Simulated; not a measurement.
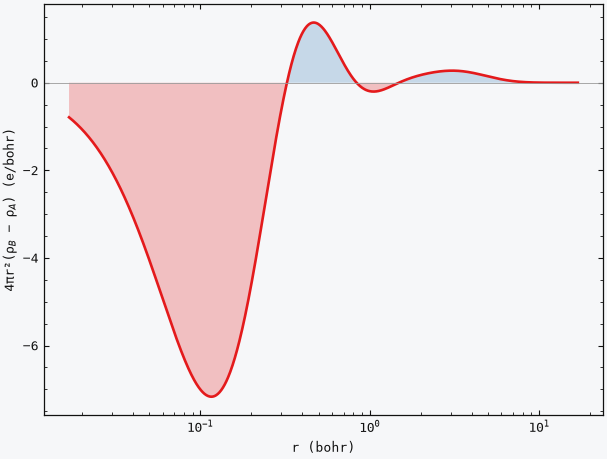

Two nuclei with the same 3 electrons, [He] 2s1 (high spin), were computed: Li; O⁵⁺. Method: non-relativistic Kohn-Sham, LDA (Slater exchange, Perdew-Wang correlation), spin-polarised, spherical densities, point nucleus; computed with the in-house radial solver.

The plot shows the radial density of run B less that of run A; on the logarithmic r axis, areas aren't charges.

Which run is A and which is B? Where does the charge move?

A is O⁵⁺; B is Li. B holds 1.3 electrons more than A where the difference is positive (most at r = 0.47 bohr) and 1.3 electrons fewer where it is negative (most at r = 0.12 bohr), with no net change. The larger nuclear charge draws every shell in.

Of two timed runs behind this, the shorter took 0.43 s of wall time and the longer 0.72 s, on one thread (processor not recorded).
